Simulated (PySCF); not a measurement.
**What a change does: excited-state calculation on C2H5NO2Si2**

System: C2H5NO2Si2.
Method of the first run: TDDFT PBE0/def2-TZVP, vertical, gas phase, core orbitals frozen in the response (PySCF 2.14.0).

The geometry comes from this level: PBE0-D3(BJ)/def2-SVP. Text and figures count atoms from 1; the logs count them from 0 in places.

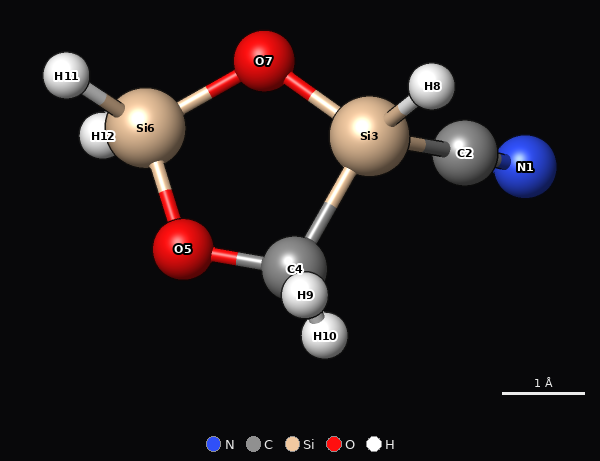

Fig. 1: The input geometry (ball-and-stick view, seen at a tilt; atoms are numbered from 1 in the order of the input). Bond lengths as drawn: C–H 1.10 Å, C–N 1.16 Å, C–O 1.42 Å, C–Si 1.86 to 1.91 Å, H–Si 1.48 Å and O–Si 1.66 to 1.68 Å.

## Input file, the first run
```
{"job": {"kind": "uv", "xc": "PBE0", "basis": "def2-TZVP"}, "charge": 0, "multiplicity": 1}
N     -3.147965     0.071312     1.140238
C     -2.123802     0.323925     0.657969
Si    -0.506970     0.703733    -0.177821
C     -0.043882    -0.675748    -1.420679
O      1.144781    -1.278092    -0.935177
Si     1.786620    -0.756360     0.519127
O      0.744514     0.505923     0.900668
H     -0.601476     2.090625    -0.693062
H      0.127487    -0.275194    -2.435135
H     -0.845606    -1.430000    -1.503180
H      3.172044    -0.253032     0.339740
H      1.725888    -1.816654     1.556776
```

The first line tells a small driver script what to run in PySCF; the rest is the geometry in Å.

Command:
```bash
OMP_NUM_THREADS=1 python <driver script> task.json out
```

Hardware: 1 CPU thread, shared host.

## Output (the first run)
```
coarse grid: 11760 points
cycle   1  E = -862.9122912290  dE =  8.851e-01  |g| = 1.004e+00  |ddm| = 2.905e+00
cycle   2  E = -862.4769179308  dE =  4.354e-01  |g| = 1.796e+00  |ddm| = 1.567e+00
cycle   3  E = -863.0854009423  dE = -6.085e-01  |g| = 2.198e-01  |ddm| = 1.130e+00
cycle   4  E = -863.0907918005  dE = -5.391e-03  |g| = 1.535e-01  |ddm| = 1.653e-01
cycle   5  E = -863.0956426709  dE = -4.851e-03  |g| = 2.634e-02  |ddm| = 8.580e-02
cycle   6  E = -863.0957916403  dE = -1.490e-04  |g| = 5.535e-03  |ddm| = 2.065e-02
cycle   7  E = -863.0957965289  dE = -4.889e-06  |g| = 2.773e-03  |ddm| = 4.970e-03
final grid: 106536 points
cycle   8  E = -863.0899066594  dE = -2.466e-05  |g| = 1.070e-02  |ddm| = 3.294e-02
cycle   9  E = -863.0898713583  dE =  3.530e-05  |g| = 1.739e-02  |ddm| = 1.388e-02
cycle  10  E = -863.0899268179  dE = -5.546e-05  |g| = 2.074e-03  |ddm| = 8.917e-03
cycle  11  E = -863.0899276138  dE = -7.959e-07  |g| = 7.016e-04  |ddm| = 1.189e-03
cycle  12  E = -863.0899277052  dE = -9.136e-08  |g| = 2.287e-04  |ddm| = 4.390e-04
cycle  13  E = -863.0899277158  dE = -1.061e-08  |g| = 5.513e-05  |ddm| = 1.355e-04
cycle  14  E = -863.0899277163  dE = -5.386e-10  |g| = 1.827e-05  |ddm| = 3.903e-05
converged SCF energy = -863.0899277163

Static polarisability (au): isotropic 75.272, principal 64.014 70.044 91.757

Singlet excitations
state   eV       nm        f      main configurations
  1   6.1403    201.9   0.01716   H-1->L 0.89
  2   6.2185    199.4   0.00291   H->L 0.95
  3   6.8537    180.9   0.00210   H-2->L 0.81
  4   6.8628    180.7   0.00463   H-3->L 0.48, H-1->L+1 0.29
  5   6.9352    178.8   0.01154   H->L+1 0.81
  6   6.9853    177.5   0.04378   H-1->L+1 0.36, H-4->L 0.24
  7   7.1049    174.5   0.00504   H->L+2 0.92
  8   7.2871    170.1   0.00477   H-3->L+1 0.45, H-4->L 0.40
  9   7.4348    166.8   0.04189   H-4->L+1 0.36, H-2->L+1 0.23, H-1->L+1 0.15
 10   7.5149    165.0   0.02422   H-1->L+2 0.94

Triplet excitations (Tamm-Dancoff, eV): 5.5152 5.7347 6.0258 6.0988
```

The second run used a changed input.

## The two runs side by side

```tsv
quantity	the first run	the second run
outcome	converged	converged
total energy (hartree)	−863.089928	−862.966119
HOMO (eV)	−8.64	−8.59
LUMO (eV)	−1.30	−1.31
dipole moment (D)	3.28	3.34
lowest excitation (eV)	6.14	6.18
SCF iterations	14	14
strongest computed line (eV)	6.99	7.00
basis functions	259	214
wall time (shared host)	53 s	42 s
```

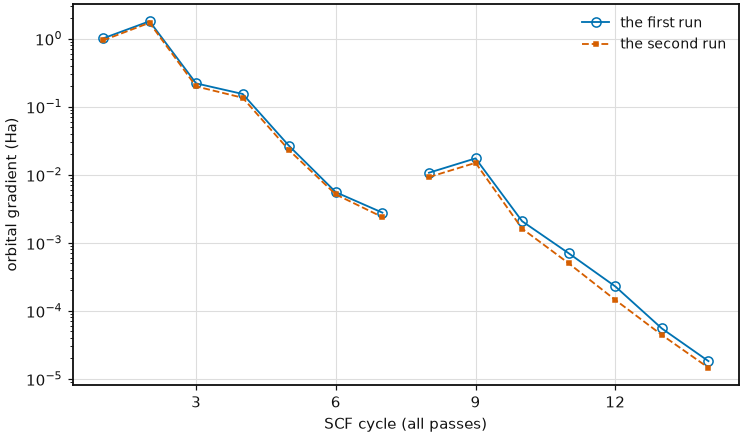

Fig. 2: Convergence of the two runs: orbital gradient against the SCF cycle. A break in a curve parts two SCF passes (coarse and final grid). The first run takes 14 cycles in all, and the second run takes 14.

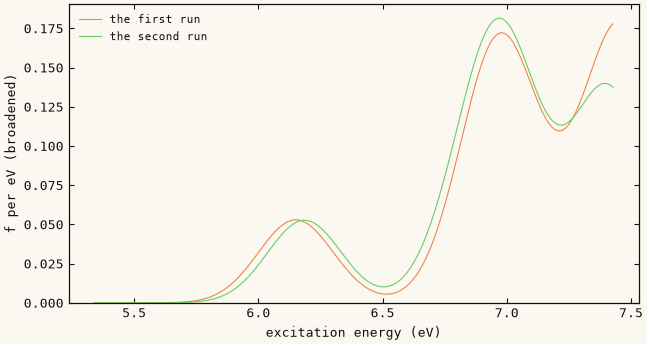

Fig. 3: Absorption of the two runs from their computed states, each broadened by a Gaussian of 0.35 eV full width; the range ends where the shorter list of states ends.

What was changed in the input?

The change (lines with − go, lines with + come):
```diff
-"basis": "def2-TZVP"
+"basis": "aug-cc-pVDZ"
```

The total energy of the second run is 77.7 kcal/mol higher, which measures the change of settings and not a stability. The dipole moment goes from 3.28 to 3.34 D. The lowest excitation goes from 6.14 to 6.18 eV. The number of SCF iterations is the same. The basis functions go from 259 to 214.

## Output (the second run)
```
coarse grid: 11760 points
cycle   1  E = -862.7749132069  dE =  9.561e-01  |g| = 9.392e-01  |ddm| = 8.833e+00
cycle   2  E = -862.3593641202  dE =  4.155e-01  |g| = 1.705e+00  |ddm| = 3.732e+00
cycle   3  E = -862.9411021938  dE = -5.817e-01  |g| = 1.983e-01  |ddm| = 2.418e+00
cycle   4  E = -862.9460123988  dE = -4.910e-03  |g| = 1.350e-01  |ddm| = 4.074e-01
cycle   5  E = -862.9498913693  dE = -3.879e-03  |g| = 2.279e-02  |ddm| = 2.009e-01
cycle   6  E = -862.9500234284  dE = -1.321e-04  |g| = 5.130e-03  |ddm| = 5.156e-02
cycle   7  E = -862.9500279371  dE = -4.509e-06  |g| = 2.386e-03  |ddm| = 1.044e-02
final grid: 106536 points
cycle   8  E = -862.9661009664  dE = -6.457e-06  |g| = 9.234e-03  |ddm| = 9.544e-02
cycle   9  E = -862.9660737660  dE =  2.720e-05  |g| = 1.495e-02  |ddm| = 3.666e-02
cycle  10  E = -862.9661181027  dE = -4.434e-05  |g| = 1.614e-03  |ddm| = 2.247e-02
cycle  11  E = -862.9661186326  dE = -5.299e-07  |g| = 4.993e-04  |ddm| = 2.638e-03
cycle  12  E = -862.9661186838  dE = -5.122e-08  |g| = 1.449e-04  |ddm| = 7.856e-04
cycle  13  E = -862.9661186881  dE = -4.304e-09  |g| = 4.427e-05  |ddm| = 2.492e-04
cycle  14  E = -862.9661186885  dE = -3.854e-10  |g| = 1.462e-05  |ddm| = 8.001e-05
converged SCF energy = -862.9661186885

Static polarisability (au): isotropic 79.837, principal 68.948 74.332 96.229

Singlet excitations
state   eV       nm        f      main configurations
  1   6.1751    200.8   0.00283   H->L 0.85, H-1->L 0.12
  2   6.1870    200.4   0.01681   H-1->L 0.78, H->L 0.13
  3   6.7992    182.4   0.00309   H-2->L 0.65, H->L+1 0.27
  4   6.8032    182.2   0.00542   H->L+1 0.60, H->L+2 0.20, H-2->L 0.14
  5   6.8883    180.0   0.01209   H-1->L+1 0.45, H-3->L 0.40
  6   6.9417    178.6   0.00767   H->L+2 0.69, H-2->L 0.15, H->L+1 0.09
  7   7.0020    177.1   0.04532   H-1->L+1 0.32, H-4->L 0.24, H-3->L+1 0.11
  8   7.3095    169.6   0.00453   H-4->L 0.36, H-3->L+1 0.23, H-1->L+2 0.13
  9   7.3676    168.3   0.01014   H-1->L+2 0.68, H-3->L+1 0.10
 10   7.4270    166.9   0.03774   H-4->L+1 0.22, H-2->L+1 0.22, H-1->L+2 0.15

Triplet excitations (Tamm-Dancoff, eV): 5.5537 5.7929 6.0392 6.1018
```

Hardware for the timed runs behind this: one thread of Arm Neoverse V1. The machines were shared with other jobs.
